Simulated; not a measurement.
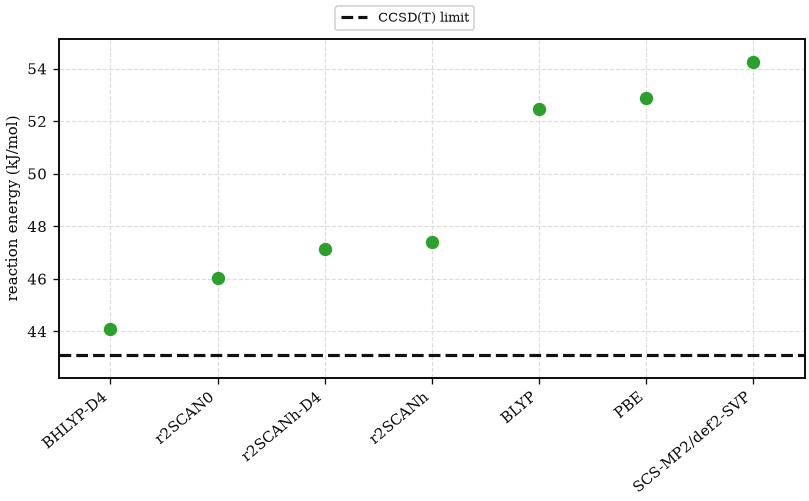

Electronic reaction energy of BSiNH₆ (BN[SiH3]) + CH₆BN (BNC) → CH₇B₂N (BN(B)C) + SiNH₅ (N[SiH3]) (SMILES in brackets) at several levels (functionals in def2-TZVPP unless a basis is named), isolated molecules at PBE0-D4 triple-zeta geometries, minima by their frequencies, no zero-point or thermal terms. The line is frozen-core CCSD(T) at the basis limit (MP2 extrapolated from triple and quadruple zeta, plus CCSD(T) less MP2 in a smaller set). No dispersion term is added to r2SCAN0, r2SCANh, BLYP and PBE. The distance of SCS-MP2/def2-SVP to the limit includes basis error.

What range do the values span, the line included?

Answer. From 43.1 kJ/mol (CCSD(T) limit) to 54.3 kJ/mol (SCS-MP2/def2-SVP).

Give the values.

Answer.
```
           level  kJ/mol  less CCSD(T) limit
        BHLYP-D4    44.1                 1.0
         r2SCAN0    46.0                 2.9
      r2SCANh-D4    47.1                 4.0
         r2SCANh    47.4                 4.3
            BLYP    52.5                 9.4
             PBE    52.9                 9.8
SCS-MP2/def2-SVP    54.3                11.1
   CCSD(T) limit    43.1                 0.0
```
